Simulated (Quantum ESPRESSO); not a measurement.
# The band structure of HfSO

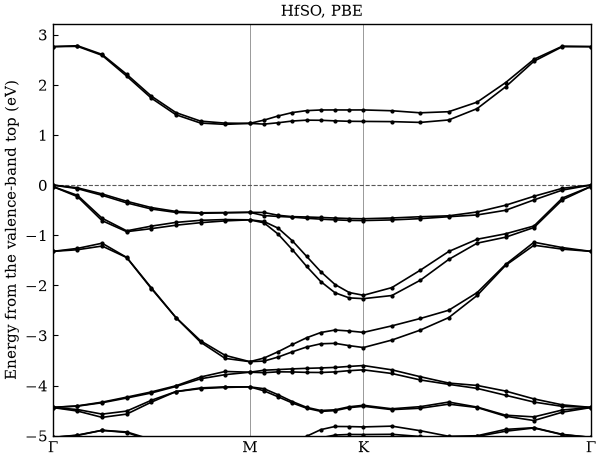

A single layer of HfSO with a hexagonal cell, 2.7 Å from its lowest to its highest nuclei, a = 3.309 Å in the plane. The bands below were computed with PBE and spin–orbit coupling in Quantum ESPRESSO (a plane-wave cutoff of 980 eV). Dots are the computed points. Zero is the top of the valence band.

On the lines shown, the highest filled state is at Γ, the lowest empty one between M and Γ (about 12 % of the way from M). The gap between them is 1.21 eV and indirect; the smallest vertical gap is 1.76 eV, between M and Γ (about 12 % of the way from M). Another minimum, between M and K (about 12 % of the way from M), lies only 5 meV higher. Gaps from PBE tend to fall short of measured ones, often by a third or more.

Measured cost of this study's runs, whether or not they are used above (Quantum ESPRESSO's pw.x, PBE, spin-orbit, HfSO, 3 atoms, cutoff 72 Ry), all on 4 MPI ranks of Arm Neoverse N1, shared host:

| run | k-mesh | wall time |
| --- | --- | --- |
| SCF | 12×12×1 | 2.9 min |
| bands at fixed density | – | 71 s |

Each time is that of one step. Some steps read the files of earlier runs, which need not all be listed here.

[This study's Quantum ESPRESSO runs used version 7.5.]
